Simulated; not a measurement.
**CH7FMgSi: density, localisation and related maps**

```xyz
11

Mg   -0.3854   -0.1349   -0.5337
Si    1.2848    1.3387    1.1149
C    -1.3429   -1.9597   -0.7359
H     0.3689    1.6944   -0.6652
F    -0.2143    1.5760   -1.5430
H     2.4102    0.3712    1.3053
H     1.9276    2.6812    0.9753
H     0.5433    1.3738    2.4124
H    -0.9190   -2.7167   -0.0694
H    -2.4094   -1.8816   -0.5020
H    -1.2636   -2.3422   -1.7586
```

A transition-state structure; geometry: PBE0-D4/def2-TZVP.

Theory: RKS PBE0-D4/def2-TZVPP.

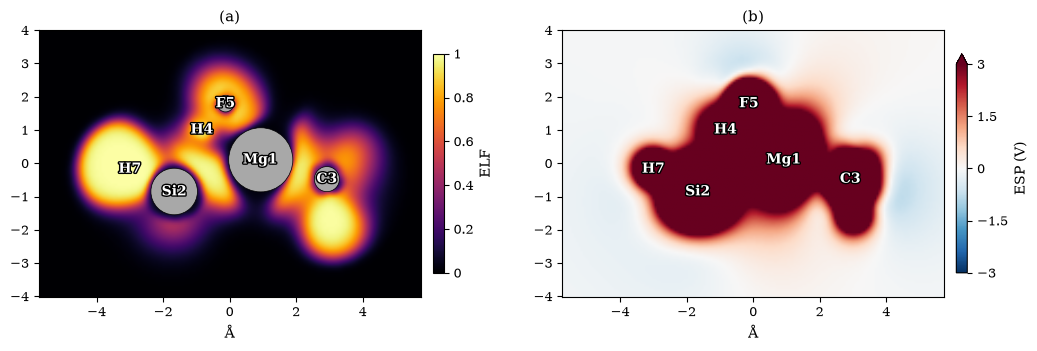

Figure 1. (a) electron localisation function; (b) electrostatic potential on the plane of atoms Si2, Mg1 and C3. Grey discs cover the atomic cores in the ELF map.

**Read the bonding off the picture.**

The section cuts through Mg, Si, C, H and F sites.
Mg–F (1.99 Å): the ELF peaks at about 0.85 in the valence shell of F, 0.5 Å from its nucleus, and is about 0.15 at the midpoint (an ionic contact with no shared pair).
C–Mg (2.07 Å): the ELF peaks at about 0.95 in the valence shell of C, 0.8 Å from its nucleus, and is about 0.75 at the midpoint.
Mg–Si (2.77 Å): the ELF peaks at about 1 in the valence shell of Si, 1.2 Å from its nucleus, and is about 0.95 at the midpoint.
F–H (1.06 Å): the ELF climbs to about 0.95 towards the hydrogen, as it does in any bond to H.
Si–H (1.50 Å): the ELF climbs to about 1 towards the hydrogen.
In this plane, outside the dense part of the molecule, the potential is most negative (−0.8 V) near C3.

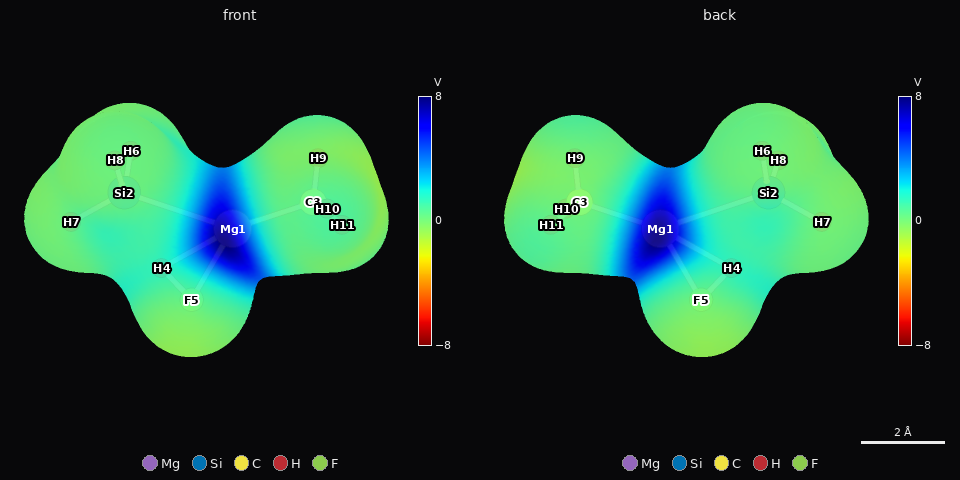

Figure 2. The molecular electrostatic potential painted on the density surface at 0.004 e/bohr³, seen from the front and from behind; the colour scale runs from red (negative) to blue (positive).

**Which sites attract a positive test charge, and which a negative one?**

A positive charge is drawn to the negative regions and a negative charge to the positive ones. The most negative region (about −0.7 V) lies over C3, the most positive (about +7.6 V) over Mg1.

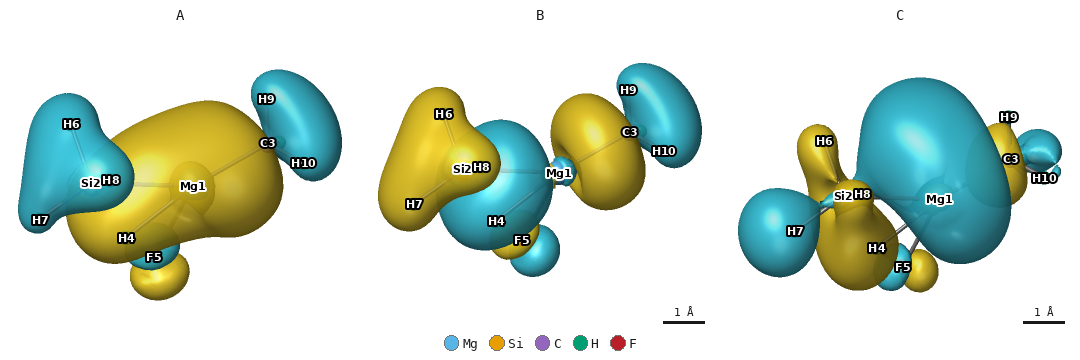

Figure 3. Three frontier orbitals at ±0.06 Å⁻³ᐟ² (yellow and cyan are the two phases), in no order.

**Which picture is the HOMO−1, the HOMO and the LUMO?**

A is the HOMO−1 (−7.79 eV). By Hirshfeld shares it lies mainly on C3 (about 30 %), Mg1 (about 25 %), Si2 (about 20 %) and F5 (about 5 %). B is the HOMO (−6.89 eV). It lies mainly on C3 (about 30 %), Si2 (about 30 %), Mg1 (about 15 %) and F5 (about 5 %). C is the LUMO (−0.90 eV). It lies mainly on Mg1 (about 40 %), Si2 (about 25 %), C3 (about 10 %) and H7 (about 5 %).

**What is the HOMO–LUMO gap?**

5.99 eV between the orbital energies.

The PBE0-D4/def2-TZVPP run behind this (11 atoms in its input) took 2.4 s on 4 threads of Arm Neoverse V1. Command: `dft run in.yaml --threads 4 --pin off --events-out ev --progress --plain --max-ram 9574MiB`. The host was shared, so the time is rough. The program was a development build.
